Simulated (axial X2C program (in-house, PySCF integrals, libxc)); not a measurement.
# Relativistic diatomic calculation for ZrSe⁺

System: ZrSe⁺, single determinant with Ω = 5/2 (not the lowest found). The distance is the PBE0 minimum at charge 1.
Method: expectation values, HF and Kohn-Sham, two-component X2C with atomic mean-field Coulomb and Gaunt terms, Zr dyall-cv3z, Se dyall-cv3z (cores contracted) (axial X2C program (in-house, PySCF integrals, libxc)).

## Input
```
{"zs": [40, 34], "q": 1, "bas": ["dyall-cv3z", "dyall-cv3z"], "r0": 2.34, "levels": ["PBE0", "HF", "LDA", "TPSSh", "BHandHLYP"], "nst": 3}
```

The line is the task of a batch: nuclear charges, charge, bases, the levels to run, a first guess of the distance and further settings. This report covers the levels named above. The log is that of the reference distance.

Launched within a batch (the task file carries these settings):
```bash
python <driver script> task.json out
```

## Output
```
two-component X2C + atomic mean field  PBE0
basis functions 263  fitting functions 1324  grid points 5802
iter        total energy     max residual
   1      -6016.983629201     1.04e+01
   2      -6025.198271451     4.57e-02
   3      -6025.167850004     6.45e-02
   4      -6025.284325142     2.57e-02
   5      -6025.292588051     1.87e-02
   6      -6025.299896314     5.65e-04
   7      -6025.299890185     7.87e-04
   8      -6025.299904171     8.46e-05
   9      -6025.299905131     7.61e-05
  10      -6025.299905859     5.48e-05
  11      -6025.299906441     1.34e-05
  12      -6025.299906469     4.89e-06
  13      -6025.299906470     1.40e-06
converged
one-electron -8959.79627098  Coulomb 2823.77631274  exact exchange -49.92083419  xc functional -153.07050884  nuclear repulsion 316.20430881  atomic mean-field constant -2.49291401
```

## Expectation values by level of theory

```csv
quantity,PBE0,HF,LDA,TPSSh,BHandHLYP
effective field for an electron dipole moment (GV/cm),−0.160,0.417,−0.0919,−0.186,−0.208
field gradient at the first nucleus (a.u.),−0.364,−0.0870,−0.800,−0.473,−0.135
field gradient at the second nucleus (a.u.),−1.90,−3.30,−1.85,−1.84,−1.92
"A∥/gI, first nucleus (MHz)",46.1,15.3,91.8,40.6,39.2
"A∥/gI, second nucleus (MHz)",8.26,−92.0,8.77,9.88,−8.40
```

Each column comes from one determinant, in a basis with contracted cores. The levels disagree widely: the effective field runs from −0.208 to 0.417 GV/cm, A∥/gI at the first nucleus runs from 15.3 to 91.8 MHz, A∥/gI at the second nucleus runs from −92.0 to 9.88 MHz and the field gradient at the first nucleus runs from −0.800 to −0.0870 a.u. They may not all have settled in the same state, and these values aren't reliable properties of the molecule.

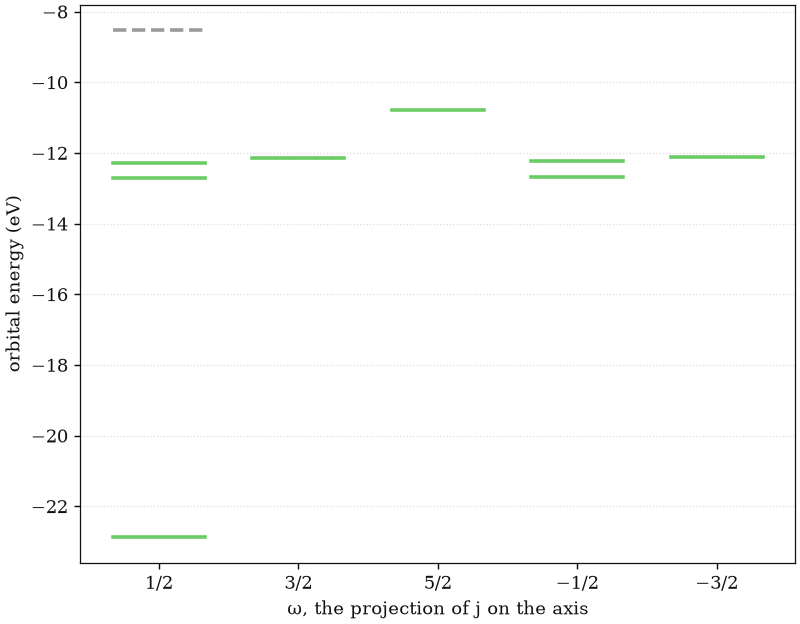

Orbital energies (PBE0) near the frontier at 2.28 Å, filled (solid) and empty (dashed). The highest filled spinor (5/2; 100 % Zr d) lies at −10.78 eV, the lowest empty one (1/2; 60 % Zr s, 32 % Zr d) at −8.53 eV.

## Results in brief

```
   quantity                                                                 value
    outcome                       converged; the levels of theory disagree widely
   hardware  1 thread of Arm Neoverse V1, 24 GiB of memory available, shared host
  wall time                                                                 8.2 s
peak memory                                                              0.56 GiB
```
